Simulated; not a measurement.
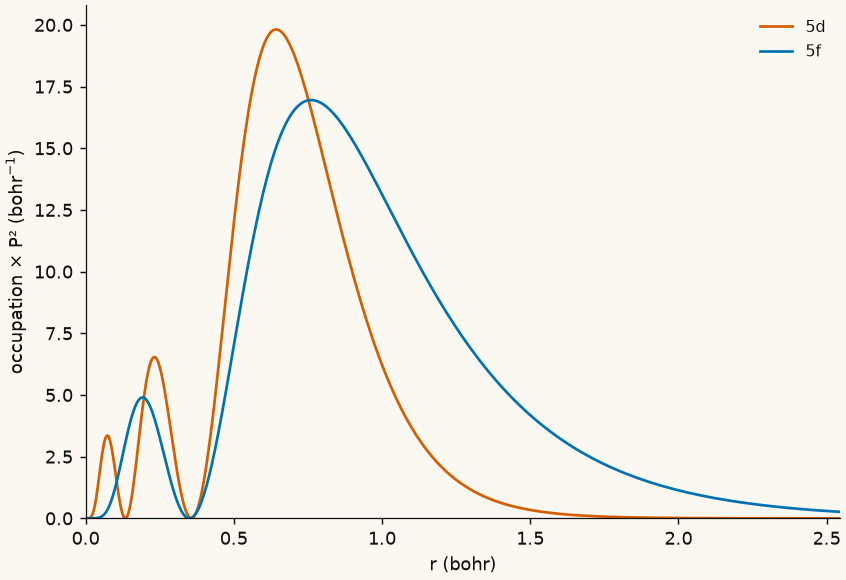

The lawrencium ion Lr³⁺ in the configuration [Rn] 5f14. Level of theory: scalar-relativistic Kohn-Sham, r2SCAN, spin-polarised, spherical densities, finite nucleus. Computed with the in-house radial solver.

```
Z 103
configuration [Rn] 5f14 7s0 6d0
relativity scalar-relativistic
functional r2scan,r2scan
spin polarised
nucleus finite rms 5.9465 fm
c 137.035999084
```

Launched within a batch that task.json describes:
```bash
python run_ks.py task.json out
```

The plot shows the radial probability densities P² of 5d and 5f, each times its occupation.

> Read the plot.

5d: outer maximum at 0.643 bohr, ⟨r⟩ = 0.703 bohr, 2 nodes, eigenvalue −187.0 eV; 5f: outer maximum at 0.761 bohr, ⟨r⟩ = 0.979 bohr, 1 node, eigenvalue −37.8 eV.

The run behind this took 0.46 s of wall time on one thread (processor not recorded).
